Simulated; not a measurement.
# BN: one candidate structure, part 3 of 4

Where does BN go from the start given, ZrSi type (Cmcm, No. 63)?

DFT PBE, scalar-relativistic, plane waves, PAW. The steps go on from the part before.

## (4) Full relaxation (candidate A)

Contents of input.yaml:

```yaml
crystal:
  lattice:
    - [1.2123507294, -5.599449866, 0.0]
    - [1.2123507294, 5.599449866, 0.0]
    - [0.0, 0.0, 2.4251223983]
  atoms:
    - { symbol: B, position: [0.3136363107, 0.6863636893, 0.75] }
    - { symbol: B, position: [0.6863636893, 0.3136363107, 0.25] }
    - { symbol: "N", position: [0.1709068154, 0.8290931846, 0.75] }
    - { symbol: "N", position: [0.8290931846, 0.1709068154, 0.25] }
basis:
  ecutwfc: 420
kpoints:
  mp_grid: { grid: [12, 12, 12] }
hamiltonian:
  xc: pbe
scf:
  occupations: { method: gaussian, width: 0.02 }
output:
  forces: true
  stress: true
  eigenvalues: true
relax:
  adjacent_minimum: "off"
  f_tol: 0.01
  max_steps: 80
  cell: { stress_tol: 0.05 }
```

The run is started by

```sh
$ dft run input.yaml --threads 1 --pin off --max-ram 2560MiB --backend cpu --events-out ev --progress --plain --runs-dir out
```

Standard output:

```text
Warning: RAYON_NUM_THREADS=1 ignored (pool sized by the plan → 1); use --threads N
basis.fft_grid_basis auto: the FFT boxes are laid along the combinations [[1, 1, 0], [0, 1, 0], [0, 0, 1]] of the cell's own vectors, 2.425, 5.729 and 2.425 Å long. The dense box has 18×40×18 points. Along the cell's own vectors, as sized, it would have 40×40×18, 2.22 times as many. Of the 8 symmetry operations that the crystal satisfies within crystal.symmetry.tolerance (time reversal apart; of a slab, those that keep its plane) the dense box along the cell's own vectors carries 8, and the one as laid loses 4 of those. basis.fft_grid_basis: typed keeps the cell's own vectors: state it where this run's energies or levels are differenced outside the engine with another run's, or held beside a run that keeps those vectors.
[... 9 set-up lines as earlier in the session ...]
Crystal: 4 atoms, lattice volume = 32.926 Å³
Basis set: ecut = 420 eV, 635 PW (Γ), FFT grids on a1+a2, a2, a3, exchange–correlation on 36×80×36 points (8 copies of the dense FFT grid, shifted against one another)
Bands: 12, of which v1, the nominal top of the filled ones, is band 8 counted from 1 (7 counted from 0)
[... 1 set-up line as earlier in the session ...]
Space group: Cmcm (ITA 63), of the structure as read, at distance tolerance 3.2e-5 Å
k-points: 301 of 1728
[... 8 set-up lines as earlier in the session ...]
SCF iter   1: F=—  HF=-1077.704491 eV  |F-HF|=—  |Δ(HF+E_count)|=         —  Δρ=2.63e-2  dr2=2.45e-1  ethr=1.77e-3  ⟨swp⟩=6.4  Hψ=23584  notcnv=0
preconditioner: auto → none  [insulator: Δε(μ)=0.729 eV  Ē_g=14.835 eV  σ=0.020 eV  W_gap=1.00  n_scr=4 (ndim 8)  ℏωp=25.9 eV  f_vac=0.169  D(μ)=0.00/eV (n_scr^D=0)  ε∞_Penn≈4.0]
SCF iter   2: F=—  HF=-1077.638513 eV  |F-HF|=—  |Δ(HF+E_count)|=   6.60e-2  Δρ=1.01e-2  dr2=2.24e-2  ethr=1.53e-3  ⟨swp⟩=2.7  Hψ=9171  notcnv=0
SCF iter   3: F=—  HF=-1077.633276 eV  |F-HF|=—  |Δ(HF+E_count)|=   5.24e-3  Δρ=3.92e-3  dr2=2.97e-3  ethr=1.40e-4  ⟨swp⟩=2.4  Hψ=6877  notcnv=0
SCF iter   4: F=—  HF=-1077.633347 eV  |F-HF|=—  |Δ(HF+E_count)|=   7.13e-5  Δρ=8.43e-4  dr2=1.45e-4  ethr=1.85e-5  ⟨swp⟩=2.6  Hψ=6879  notcnv=0  defer=1
SCF iter   5: F=—  HF=-1077.633382 eV  |F-HF|=—  |Δ(HF+E_count)|=   3.47e-5  Δρ=2.07e-4  dr2=1.38e-5  ethr=9.07e-7  ⟨swp⟩=2.1  Hψ=5694  notcnv=0
SCF iter   6: F=—  HF=-1077.633376 eV  |F-HF|=—  |Δ(HF+E_count)|=   5.79e-6  Δρ=2.53e-5  dr2=1.58e-7  ethr=8.63e-8  ⟨swp⟩=2.1  Hψ=5560  notcnv=0
SCF iter   7: F=-1077.633376 eV  HF=-1077.633376 eV  |F-HF|=5.56e-9  |Δ(HF+E_count)|=   8.06e-8  Δρ=7.24e-6  dr2=7.27e-9  ethr=6.25e-10  ⟨swp⟩=7.0  Hψ=20102  notcnv=0
SCF 1 converged in 7 iterations: F = -1077.633376 eV  dr2 = 7.27e-9
relax step   1: F+E_penalty+E_count = -1077.63337594 eV  Δ(F+E_penalty+E_count) = +0.000e0 eV  max|allowed force component| = 1.118e-2 eV/Å  Δτ_max = 0.0000 Å  P = +0.156 GPa  Ω = 32.926 Å³  (7 SCF iters, dr2 threshold 1.00e-7 eV, accepted)
Crystal: 4 atoms, lattice volume = 33.118 Å³
[... 2 set-up lines as earlier in the session ...]
iter 1 solved again at ethr=1.58e-6 eV; its pass at ethr=3.10e-3 eV (dr2=2.53e-4 eV) is discarded
SCF iter   1: F=—  HF=-1077.632733 eV  |F-HF|=—  |Δ(HF+E_count)|=         —  Δρ=9.37e-4  dr2=2.09e-4  ethr=1.58e-6  ⟨swp⟩=3.5  Hψ=33237  notcnv=0
preconditioner: auto → none  [insulator: Δε(μ)=0.313 eV  Ē_g=14.636 eV  σ=0.020 eV  W_gap=1.00  n_scr=4 (ndim 8)  ℏωp=25.8 eV  f_vac=0.189  D(μ)=0.00/eV (n_scr^D=0)  ε∞_Penn≈4.1]
SCF iter   2: F=—  HF=-1077.632738 eV  |F-HF|=—  |Δ(HF+E_count)|=   5.21e-6  Δρ=4.79e-4  dr2=4.11e-5  ethr=1.31e-6  ⟨swp⟩=2.7  Hψ=5463  notcnv=0
SCF iter   3: F=—  HF=-1077.632752 eV  |F-HF|=—  |Δ(HF+E_count)|=   1.43e-5  Δρ=1.95e-4  dr2=1.17e-5  ethr=2.57e-7  ⟨swp⟩=2.1  Hψ=5611  notcnv=0
SCF iter   4: F=-1077.632750 eV  HF=-1077.632750 eV  |F-HF|=1.03e-7  |Δ(HF+E_count)|=   1.97e-6  Δρ=3.48e-5  dr2=1.35e-7  ethr=2.50e-9  ⟨swp⟩=5.4  Hψ=22505  notcnv=0
SCF 2 converged in 4 iterations: F = -1077.632750 eV  dr2 = 1.35e-7
relax step   2: F+E_penalty+E_count = -1077.63275016 eV  Δ(F+E_penalty+E_count) = +6.258e-4 eV  max|allowed force component| = 7.190e-3 eV/Å  Δτ_max = 0.0049 Å  P = +0.075 GPa  Ω = 33.118 Å³  energy of the carried Pulay correction = -9.128e-4 eV  (4 SCF iters, dr2 threshold 4.00e-7 eV, accepted)
Crystal: 4 atoms, lattice volume = 33.375 Å³
iter 1 solved again at ethr=2.84e-6 eV; its pass at ethr=3.10e-3 eV (dr2=4.55e-4 eV) is discarded
SCF iter   1: F=—  HF=-1077.631647 eV  |F-HF|=—  |Δ(HF+E_count)|=         —  Δρ=1.26e-3  dr2=3.76e-4  ethr=2.84e-6  ⟨swp⟩=3.5  Hψ=33598  notcnv=0
preconditioner: auto → none  [insulator: Δε(μ)=0.318 eV  Ē_g=14.629 eV  σ=0.020 eV  W_gap=1.00  n_scr=4 (ndim 8)  ℏωp=25.7 eV  f_vac=0.193  D(μ)=0.00/eV (n_scr^D=0)  ε∞_Penn≈4.1]
SCF iter   2: F=—  HF=-1077.631667 eV  |F-HF|=—  |Δ(HF+E_count)|=   2.05e-5  Δρ=6.45e-4  dr2=7.53e-5  ethr=2.35e-6  ⟨swp⟩=2.7  Hψ=5388  notcnv=0
SCF iter   3: F=—  HF=-1077.631701 eV  |F-HF|=—  |Δ(HF+E_count)|=   3.35e-5  Δρ=2.63e-4  dr2=2.17e-5  ethr=4.71e-7  ⟨swp⟩=2.1  Hψ=5741  notcnv=0
SCF iter   4: F=—  HF=-1077.631697 eV  |F-HF|=—  |Δ(HF+E_count)|=   3.91e-6  Δρ=4.68e-5  dr2=2.46e-7  ethr=1.36e-7  ⟨swp⟩=2.1  Hψ=5565  notcnv=0
SCF iter   5: F=-1077.631697 eV  HF=-1077.631697 eV  |F-HF|=1.50e-8  |Δ(HF+E_count)|=   2.47e-7  Δρ=6.54e-6  dr2=2.40e-8  ethr=1.02e-9  ⟨swp⟩=7.1  Hψ=20148  notcnv=0
SCF 3 converged in 5 iterations: F = -1077.631697 eV  dr2 = 2.40e-8
relax step   3: F+E_penalty+E_count = -1077.63169720 eV  Δ(F+E_penalty+E_count) = +1.053e-3 eV  max|allowed force component| = 5.438e-3 eV/Å  Δτ_max = 0.0067 Å  P = +0.001 GPa  Ω = 33.375 Å³  energy of the carried Pulay correction = -2.123e-3 eV  (5 SCF iters, dr2 threshold 1.64e-7 eV, accepted)
[... from here on, the SCF cycles and remarks between the steps are left out ...]
relax step   4: F+E_penalty+E_count = -1077.63164085 eV  Δ(F+E_penalty+E_count) = +5.635e-5 eV  max|allowed force component| = 9.702e-3 eV/Å  Δτ_max = 0.0005 Å  P = -0.090 GPa  Ω = 33.385 Å³  energy of the carried Pulay correction = -2.171e-3 eV  (4 SCF iters, dr2 threshold 1.65e-8 eV, rejected (line search))
relax step   5: F+E_penalty+E_count = -1077.63170324 eV  Δ(F+E_penalty+E_count) = -6.038e-6 eV  max|allowed force component| = 2.225e-3 eV/Å  Δτ_max = 0.0001 Å  P = -0.007 GPa  Ω = 33.374 Å³  energy of the carried Pulay correction = -2.120e-3 eV  (6 SCF iters, accepted)
relax step   6: F+E_penalty+E_count = -1077.63410361 eV  Δ(F+E_penalty+E_count) = -2.400e-3 eV  max|allowed force component| = 3.751e-3 eV/Å  Δτ_max = 0.0000 Å  P = +0.103 GPa  Ω = 33.374 Å³  stress off target by 2.61e-1 GPa  SCF on the basis re-selected at this cell (its energy is not comparable with the rows above)  (6 SCF iters)
relax step   7: F+E_penalty+E_count = -1077.63304672 eV  Δ(F+E_penalty+E_count) = +1.057e-3 eV  max|allowed force component| = 1.112e-3 eV/Å  Δτ_max = 0.0070 Å  P = +0.041 GPa  Ω = 33.648 Å³  energy of the carried Pulay correction = -1.308e-3 eV  (5 SCF iters, dr2 threshold 1.70e-7 eV, accepted)
relax step   8: F+E_penalty+E_count = -1077.63088532 eV  Δ(F+E_penalty+E_count) = +2.161e-3 eV  max|allowed force component| = 8.611e-2 eV/Å  Δτ_max = 0.0087 Å  P = -0.553 GPa  Ω = 33.961 Å³  energy of the carried Pulay correction = -2.860e-3 eV  (6 SCF iters, dr2 threshold 1.53e-8 eV, rejected (line search))
relax step   9: F+E_penalty+E_count = -1077.63254931 eV  Δ(F+E_penalty+E_count) = +4.974e-4 eV  max|allowed force component| = 4.541e-4 eV/Å  Δτ_max = 0.0028 Å  P = +0.013 GPa  Ω = 33.757 Å³  energy of the carried Pulay correction = -1.843e-3 eV  (7 SCF iters, accepted)
relax step  10: F+E_penalty+E_count = -1077.63220396 eV  Δ(F+E_penalty+E_count) = +3.453e-4 eV  max|allowed force component| = 6.509e-4 eV/Å  Δτ_max = 0.0018 Å  P = -0.003 GPa  Ω = 33.828 Å³  energy of the carried Pulay correction = -2.195e-3 eV  (7 SCF iters, accepted)
relax step  11: F+E_penalty+E_count = -1077.63221692 eV  Δ(F+E_penalty+E_count) = -1.295e-5 eV  max|allowed force component| = 1.089e-4 eV/Å  Δτ_max = 0.0000 Å  P = +0.001 GPa  Ω = 33.826 Å³  energy of the carried Pulay correction = -2.183e-3 eV  (3 SCF iters, dr2 threshold 8.94e-9 eV, accepted)
relax step  12: F+E_penalty+E_count = -1077.63458562 eV  Δ(F+E_penalty+E_count) = -2.369e-3 eV  max|allowed force component| = 1.639e-3 eV/Å  Δτ_max = 0.0000 Å  P = +0.055 GPa  Ω = 33.826 Å³  stress off target by 1.60e-1 GPa  SCF on the basis re-selected at this cell (its energy is not comparable with the rows above)  (6 SCF iters)
relax step  13: F+E_penalty+E_count = -1077.63370507 eV  Δ(F+E_penalty+E_count) = +8.805e-4 eV  max|allowed force component| = 9.361e-4 eV/Å  Δτ_max = 0.0053 Å  P = +0.024 GPa  Ω = 34.040 Å³  energy of the carried Pulay correction = -1.016e-3 eV  (5 SCF iters, dr2 threshold 6.38e-8 eV, accepted)
relax step  14: F+E_penalty+E_count = -1077.63288644 eV  Δ(F+E_penalty+E_count) = +8.186e-4 eV  max|allowed force component| = 8.885e-4 eV/Å  Δτ_max = 0.0044 Å  P = +0.013 GPa  Ω = 34.213 Å³  energy of the carried Pulay correction = -1.868e-3 eV  (6 SCF iters, dr2 threshold 7.03e-9 eV, accepted)
relax step  15: F+E_penalty+E_count = -1077.63487944 eV  Δ(F+E_penalty+E_count) = -1.993e-3 eV  max|allowed force component| = 2.041e-3 eV/Å  Δτ_max = 0.0000 Å  P = +0.036 GPa  Ω = 34.213 Å³  stress off target by 1.16e-1 GPa  SCF on the basis re-selected at this cell (its energy is not comparable with the rows above)  (6 SCF iters)
relax step  16: F+E_penalty+E_count = -1077.63373668 eV  Δ(F+E_penalty+E_count) = +1.143e-3 eV  max|allowed force component| = 3.690e-3 eV/Å  Δτ_max = 0.0065 Å  P = +0.020 GPa  Ω = 34.473 Å³  energy of the carried Pulay correction = -1.226e-3 eV  (5 SCF iters, dr2 threshold 3.35e-8 eV, accepted)
relax step  17: F+E_penalty+E_count = -1077.63498977 eV  Δ(F+E_penalty+E_count) = -1.253e-3 eV  max|allowed force component| = 4.606e-3 eV/Å  Δτ_max = 0.0000 Å  P = +0.035 GPa  Ω = 34.473 Å³  stress off target by 1.19e-1 GPa  SCF on the basis re-selected at this cell (its energy is not comparable with the rows above)  (6 SCF iters)
relax step  18: F+E_penalty+E_count = -1077.63407975 eV  Δ(F+E_penalty+E_count) = +9.100e-4 eV  max|allowed force component| = 4.309e-3 eV/Å  Δτ_max = 0.0050 Å  P = +0.020 GPa  Ω = 34.677 Å³  energy of the carried Pulay correction = -9.573e-4 eV  (5 SCF iters, dr2 threshold 3.56e-8 eV, accepted)
relax step  19: F+E_penalty+E_count = -1077.63360101 eV  Δ(F+E_penalty+E_count) = +4.787e-4 eV  max|allowed force component| = 7.353e-2 eV/Å  Δτ_max = 0.0024 Å  P = -0.619 GPa  Ω = 34.718 Å³  energy of the carried Pulay correction = -1.153e-3 eV  (5 SCF iters, dr2 threshold 7.94e-9 eV, rejected (line search))
relax step  20: F+E_penalty+E_count = -1077.63404767 eV  Δ(F+E_penalty+E_count) = +3.208e-5 eV  max|allowed force component| = 5.414e-4 eV/Å  Δτ_max = 0.0001 Å  P = +0.003 GPa  Ω = 34.684 Å³  energy of the carried Pulay correction = -9.910e-4 eV  (7 SCF iters, accepted)
relax step  21: F+E_penalty+E_count = -1077.63510202 eV  Δ(F+E_penalty+E_count) = -1.054e-3 eV  max|allowed force component| = 1.150e-3 eV/Å  Δτ_max = 0.0000 Å  P = +0.016 GPa  Ω = 34.684 Å³  stress off target by 6.58e-2 GPa  SCF on the basis re-selected at this cell (its energy is not comparable with the rows above)  (5 SCF iters)
relax step  22: F+E_penalty+E_count = -1077.63460008 eV  Δ(F+E_penalty+E_count) = +5.019e-4 eV  max|allowed force component| = 2.584e-4 eV/Å  Δτ_max = 0.0027 Å  P = +0.005 GPa  Ω = 34.799 Å³  energy of the carried Pulay correction = -5.280e-4 eV  (5 SCF iters, dr2 threshold 1.08e-8 eV, accepted)
relax step  23: F+E_penalty+E_count = -1077.63430714 eV  Δ(F+E_penalty+E_count) = +2.929e-4 eV  max|allowed force component| = 4.114e-4 eV/Å  Δτ_max = 0.0015 Å  P = +0.003 GPa  Ω = 34.862 Å³  energy of the carried Pulay correction = -8.245e-4 eV  (7 SCF iters, accepted)
iter 1 solved again at ethr=2.38e-7 eV; its pass at ethr=3.10e-3 eV (dr2=3.80e-5 eV) is discarded
SCF iter   1: F=—  HF=-1077.635165 eV  |F-HF|=—  |Δ(HF+E_count)|=         —  Δρ=4.78e-5  dr2=9.85e-8  ethr=2.38e-7  ⟨swp⟩=4.0  Hψ=37111  notcnv=0
preconditioner: auto → none  [insulator: Δε(μ)=0.342 eV  Ē_g=14.581 eV  σ=0.020 eV  W_gap=1.00  n_scr=4 (ndim 8)  ℏωp=25.2 eV  f_vac=0.220  D(μ)=0.00/eV (n_scr^D=0)  ε∞_Penn≈4.0]
SCF iter   2: F=—  HF=-1077.635146 eV  |F-HF|=—  |Δ(HF+E_count)|=   1.92e-5  Δρ=2.34e-5  dr2=2.52e-8  ethr=6.16e-10  ⟨swp⟩=3.1  Hψ=7317  notcnv=0
SCF iter   3: F=—  HF=-1077.635146 eV  |F-HF|=—  |Δ(HF+E_count)|=   2.94e-7  Δρ=7.60e-6  dr2=1.05e-8  ethr=1.58e-10  ⟨swp⟩=2.1  Hψ=5973  notcnv=0
SCF iter   4: F=—  HF=-1077.635146 eV  |F-HF|=—  |Δ(HF+E_count)|=   1.26e-8  Δρ=9.41e-7  dr2=9.01e-11  ethr=6.59e-11  ⟨swp⟩=2.0  Hψ=5635  notcnv=0
SCF iter   5: F=-1077.635146 eV  HF=-1077.635146 eV  |F-HF|=5.46e-12  |Δ(HF+E_count)|=  1.75e-10  Δρ=2.07e-7  dr2=4.88e-12  ethr=1.00e-12  ⟨swp⟩=5.7  Hψ=15717  notcnv=0
SCF 24 converged in 5 iterations: F = -1077.635146 eV  dr2 = 4.88e-12
relax step  24: F+E_penalty+E_count = -1077.63514614 eV  Δ(F+E_penalty+E_count) = -8.390e-4 eV  max|allowed force component| = 9.325e-4 eV/Å  Δτ_max = 0.0000 Å  P = +0.011 GPa  Ω = 34.862 Å³  stress off target by 4.83e-2 GPa  SCF on the basis re-selected at this cell (its energy is not comparable with the rows above)  (5 SCF iters)
basis re-selected at this cell: Δ(F+E_penalty+E_count) = -8.390e-4 eV, ΔP = +0.009 GPa vs the last step (what re-selecting the basis moved, of the pressure what is left beyond the Pulay correction that the steps carried, after the strain that the cell walked since its last selection, with what the two solves' SCF thresholds leave and, on support functions, any second-order correction that the steps lacked; it is no measure of the basis error at this ecutwfc). This SCF's stress stands 4.83e-2 GPa from its target on what of the cell is left free (relax.cell.stress_tol is 5.00e-2 GPa) and its largest allowed force component is 9.33e-4 eV/Å (relax.f_tol is 1.00e-2 eV/Å): within both
SCF converged after 5 iterations
Free energy (F): -1077.635146 eV
Harris-Foulkes:  -1077.635146 eV  (|F-HF|=5.46e-12)
Internal energy: -1077.635146 eV  (E = F + TS)
E sigma→0 (E₀):  -1077.635146 eV
Fermi energy:    7.264751 eV
--- Per-component energies (eV) ---
  E_band       = -22.818005
  E_kinetic    = 363.520547
  E_local      = -1093.141656  (includes V_loc(G=0)·N_el)
  E_nonlocal   = 112.640967
  E_hartree    = 433.696926
  E_xc         = -184.772174
  E_vxc        = -229.744055  (∫ρ·V_xc dr)
  E_paw        = -411.520110  (= ΣΔE_a)
  E_vpaw       = -43.487868  (= ΣTr[D̂ρ^β])
  E_aug_tail   = 0.000187  (compensation charges beyond the density's cutoff)
  E_ewald      = -298.059833
  E_smearing   = -0.000000  (= −TS)
  E_closure    = -0.000000  (closes the sum)
  Σ components = -1077.635146   (vs F -1077.635146, Δ=0.00e0)
--- Forces (eV/Å), atoms counted from 1 ---
  atom   1  B      0.00000000    -0.00040044     0.00000000
  atom   2  B      0.00000000     0.00040044     0.00000000
  atom   3  N      0.00000000     0.00093250     0.00000000
  atom   4  N      0.00000000    -0.00093250     0.00000000
  max |Σ_I F_I| component: 0.00e0 eV/Å
--- Stress (GPa, compression-positive) ---
       -0.007450      -0.000000      -0.000000
       -0.000000       0.048251       0.000000
       -0.000000       0.000000      -0.007049
  P = ⅓ Tr σ = 0.0113 GPa (0.113 kbar)
--- Band table (eV; the first three rows and the last of 301) ---
  k-point 0: bands = ["-14.9368", "-9.9059", "-1.5678", "2.1948", "2.1984", "4.1513", "5.4792", "5.4809", "11.5340", "12.9058", "13.9885", "13.9948"]
  k-point 1: bands = ["-14.8062", "-9.8180", "-1.4270", "1.2032", "2.3445", "4.6415", "4.8516", "5.5978", "11.7478", "13.0608", "13.7968", "14.2154"]
  k-point 2: bands = ["-14.4171", "-9.5783", "-1.0102", "-0.5833", "2.7778", "3.3537", "5.1743", "5.9373", "12.2753", "13.0321", "13.5514", "14.6739"]
  k-point 300: bands = ["-10.6915", "-10.6915", "-3.2470", "-3.2470", "3.1114", "3.1114", "6.5345", "6.5345", "12.5236", "12.5236", "13.4188", "13.4188"]
--- Relaxed structure (18 steps of the walk, 15 accepted, 6 SCFs on fresh bases) ---
  F+E_penalty+E_count = -1077.63514614 eV   max|allowed force component| = 9.325e-4 eV/Å   (the final SCF, on the basis selected at the relaxed cell)
  cell:  # Å, volume = 34.8618 Å³
    - [1.2122119539212706, -5.930593018789196, -1.8317142245127264e-17]
    - [1.2122119539212706, 5.930593018789196, 1.8317142245127258e-17]
    - [-3.934523529491699e-33, 7.933156469751179e-18, 2.4246153018007788]
  atoms:
    - { symbol: B, position: [0.31012117705970665, 0.6898788229402933, 0.7499999999999999] }
    - { symbol: B, position: [0.6898788229402933, 0.31012117705970665, 0.24999999999999997] }
    - { symbol: N, position: [0.17524269129285452, 0.8247573087071455, 0.7499999999999999] }
    - { symbol: N, position: [0.8247573087071455, 0.17524269129285452, 0.24999999999999997] }
```

Run time: 4 min. Hardware: 1 thread of Arm Neoverse V1, shared host; peak memory 0.4 GiB.

Step by step:

```
step  energy from step 1 (eV/cell)  largest force component (eV/Å)  pressure (GPa)  volume (Å³)
   1                        0.0000                          0.0112            0.16        32.93
   2                        0.0006                          0.0072            0.08        33.12
   3                        0.0017                          0.0054            0.00        33.37
   4                        0.0017                          0.0097           -0.09        33.38
   5                        0.0017                          0.0022           -0.01        33.37
   6                       -0.0007                          0.0038            0.10        33.37
   7                        0.0003                          0.0011            0.04        33.65
   8                        0.0025                          0.0861           -0.55        33.96
   9                        0.0008                          0.0005            0.01        33.76
  10                        0.0012                          0.0007            0.00        33.83
  11                        0.0012                          0.0001            0.00        33.83
  12                       -0.0012                          0.0016            0.06        33.83
  13                       -0.0003                          0.0009            0.02        34.04
  14                        0.0005                          0.0009            0.01        34.21
  15                       -0.0015                          0.0020            0.04        34.21
  16                       -0.0004                          0.0037            0.02        34.47
  17                       -0.0016                          0.0046            0.03        34.47
  18                       -0.0007                          0.0043            0.02        34.68
  19                       -0.0002                          0.0735           -0.62        34.72
  20                       -0.0007                          0.0005            0.00        34.68
  21                       -0.0017                          0.0011            0.02        34.68
  22                       -0.0012                          0.0003            0.01        34.80
  23                       -0.0009                          0.0004            0.00        34.86
  24                       -0.0018                          0.0009            0.01        34.86
```

Step 1 is the start. Steps 6, 12, 15, 17, 21, 24 each repeat the geometry before them on a plane-wave basis chosen anew, so the energy can jump there without any move. Steps 4, 8, 19 were tried and not accepted. The walk judges its steps with a correction for the finite basis (Pulay term) that this column leaves out, so accepted steps can climb here and lower ones be refused.

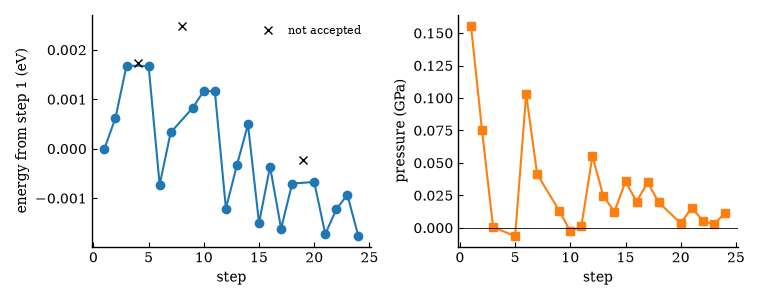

Energy and pressure along the relaxation.

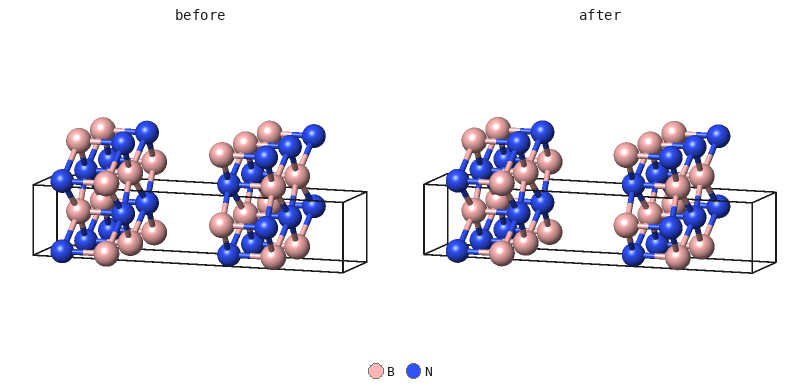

The structure before (left) and after (right) the relaxation, drawn at the same scale.

Lengths and angles in the start's conventional setting:

|  | before | after | change |
| --- | --- | --- | --- |
| a (Å) | 2.425 | 2.424 | 0.0 % |
| b (Å) | 11.199 | 11.861 | +5.9 % |
| c (Å) | 2.425 | 2.425 | 0.0 % |
| volume (Å³/atom) | 8.23 | 8.72 | +5.9 % |
| shortest distance (Å) | 1.598 | 1.600 | +0.1 % |
| space group (0.01 Å) | Cmcm | Cmcm | same |

Forces and stress were held to the start's 8 operations: a distortion of lower symmetry was not tested.

## (5) A run with other settings

Contents of input.yaml:

```yaml
crystal:
  lattice:
    - [1.2122119539, -5.9305930188, 0.0]
    - [1.2122119539, 5.9305930188, 0.0]
    - [0.0, 0.0, 2.4246153018]
  atoms:
    - { symbol: B, position: [0.3101211771, 0.6898788229, 0.75] }
    - { symbol: B, position: [0.6898788229, 0.3101211771, 0.25] }
    - { symbol: "N", position: [0.1752426913, 0.8247573087, 0.75] }
    - { symbol: "N", position: [0.8247573087, 0.1752426913, 0.25] }
basis:
  ecutwfc: 420
kpoints:
  mp_grid: { grid: [12, 12, 12] }
hamiltonian:
  xc: pbe
  hubbard: { sites: [{ species: B, l: p, u_eff: 20.0 }] }
scf:
  occupations: { method: gaussian, width: 0.02 }
  max_iter: 75
output:
  forces: true
  eigenvalues: true
  stress: true
```

The run is started by

```sh
$ dft run input.yaml --threads 1 --pin off --max-ram 2560MiB --backend cpu --events-out ev --progress --plain --runs-dir out
```

Standard output, shortened:

```text
Warning: RAYON_NUM_THREADS=1 ignored (pool sized by the plan → 1); use --threads N
[...]
B: projections on atomic orbitals take those of the free atom [He] 2s2 2p1, of charge +0.00 (hamiltonian.pseudopotentials.projection_atoms); the dataset's partial waves leave at most 3.0e-9 of an orbital's norm unspanned inside its sphere
[...]
  atom   4  N      0.00000000    -0.83180658     0.00000000
[...]
--- Stress (GPa, compression-positive) ---
       21.077024       0.000000       0.000000
        0.000000      20.131815       0.000000
        0.000000       0.000000      21.150023
  P = ⅓ Tr σ = 20.7863 GPa (207.863 kbar)
--- Band table (eV; the first three rows and the last of 301) ---
  k-point 0: bands = ["-14.1019", "-7.9149", "0.9273", "4.3921", "4.3960", "4.8931", "7.2929", "7.2946", "12.7185", "13.2295", "14.3495", "17.2774"]
[...]
Occupation matrices written to <dir>
```

Wall time 16 s (1 thread of Arm Neoverse V1, shared host); peak memory 0.44 GiB.

[end of part 3 of 4]
